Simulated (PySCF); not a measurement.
C3H3NO (isoxazole)

Input file:

```
{"job": {"kind": "sp", "xc": "wB97X", "basis": "def2-TZVP", "d3": "d3bj", "grid": 2}, "charge": 0, "multiplicity": 1}
C      0.002322     0.752460    -0.238375
C      1.085044    -0.113746     0.075280
N      0.669459    -1.302355     0.426337
O     -0.689042    -1.256854     0.355428
C     -1.081867    -0.045504    -0.036251
H      0.028843     1.789954    -0.558672
H      2.155252     0.091566     0.056123
H     -2.155664     0.104939    -0.127542
```

Run with:

```sh
OMP_NUM_THREADS=1 python redox_run.py task.json out
```

Geometry: PBE0-D3(BJ)/def2-SVP.

Theory: DFT single point, gas phase, functional wB97X (PySCF).

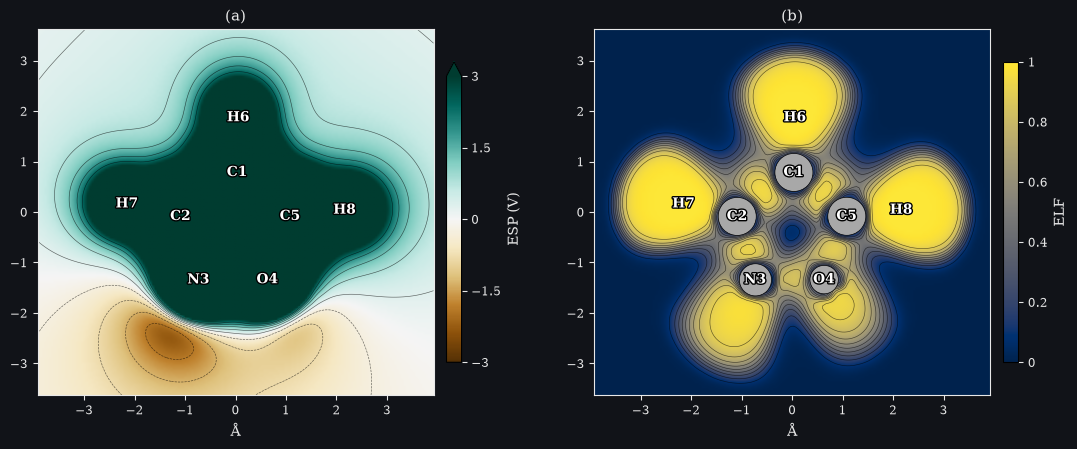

Figure 1. (a) molecular electrostatic potential; (b) ELF on the molecular plane. Grey discs cover the atomic cores in the ELF map.

Describe what can be read from this map.

Answer.
- The plane passes through C, N, O and H nuclei.
- C–N (1.31 Å): the ELF peaks at about 0.90 between the atoms; localised, covalent bonding.
- C–O (1.33 Å): the ELF peaks at about 0.90 between the atoms (a polar covalent bond).
- N–O (1.36 Å): the ELF peaks at about 0.85 between the atoms (localised, covalent bonding).
- C–C (1.36 Å): the ELF peaks at about 0.95 between the atoms; localised, covalent bonding.
- C–H (1.09 Å): the ELF climbs to about 1 towards the hydrogen, as it does in any bond to H (an ordinary covalent bond to hydrogen).
- The ELF also peaks beside N3 and O4, away from the bonds: lone-pair regions.
- In this plane, outside the dense part of the molecule, the potential is most negative (−2.3 V) near N3.

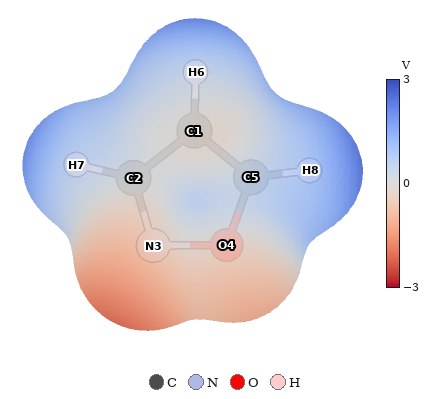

Figure 2. The molecular electrostatic potential painted on the density surface at 0.004 e/bohr³, seen across its widest extent; red is negative and blue positive.

Where is the surface potential most negative and most positive?

Answer. The most negative region (about −2.0 V) lies over N3, the most positive (about +2.3 V) over H8. N3 is a likely acceptor of a hydrogen bond.

How polar is the molecule by this calculation?

Answer. Its dipole moment is 2.95 D.

Timing: the PySCF run behind this (8 atoms in its input) took 8.6 s on one thread of Arm Neoverse V2, with a peak memory of 0.62 GiB. The host was shared, so the time is rough.
